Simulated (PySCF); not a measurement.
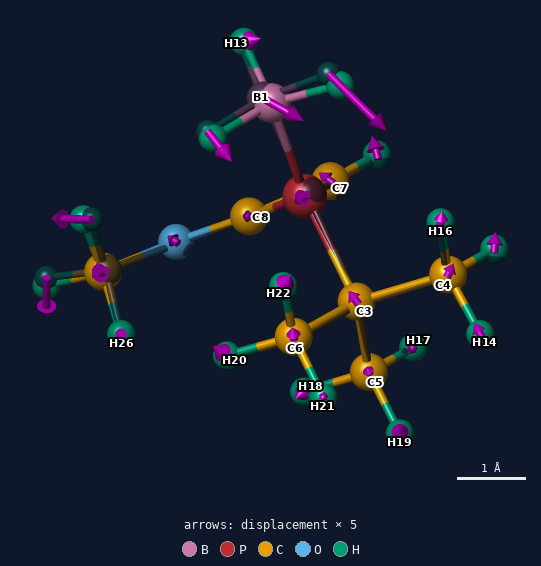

This is a relaxation of C7H16BOP. The starting structure is drawn faded, the final one solid; purple arrows show the displacements, 5 times their true length. The two geometries are superimposed by the best rigid fit.

The picture is a ball-and-stick view, seen at a tilt.

The start comes from GFN2-xTB. Its atoms were then displaced at random by about 0.01 Å.

These are results of PySCF 2.14.0, density-fitted response routines, PBE0-D3(BJ)/def2-SVP geometry optimisation, gas phase, not measurements. 

Which element moves most?

Answer. Hydrogen: up to 0.24 Å, against 0.14 Å for boron.

What happened in the run?

Answer. After 10 geometry steps the energy has fallen by 0.292 eV. The largest move after the best rigid fit is that of an H atom, 0.24 Å. By element the largest moves are H 0.24 Å, B 0.14 Å, C 0.08 Å, P 0.07 Å, O 0.04 Å. Among the contacts that change: B–H 1.166 → 1.225 Å, C–C 1.485 → 1.531 Å, C–P 1.821 → 1.782 Å, C–P 1.906 → 1.870 Å. Among the angles between lasting bonds that change: B–P–C 123.8° → 117.8°, B–P–C 119.7° → 124.4°, H–B–H 111.0° → 114.5°.

The PBE0-D3(BJ)/def2-SVP geometry optimisation behind this (26 atoms in its input) took 9.2 min on one thread of Arm Neoverse N1, with a peak memory of 0.94 GiB. The host was shared, so the time is rough.
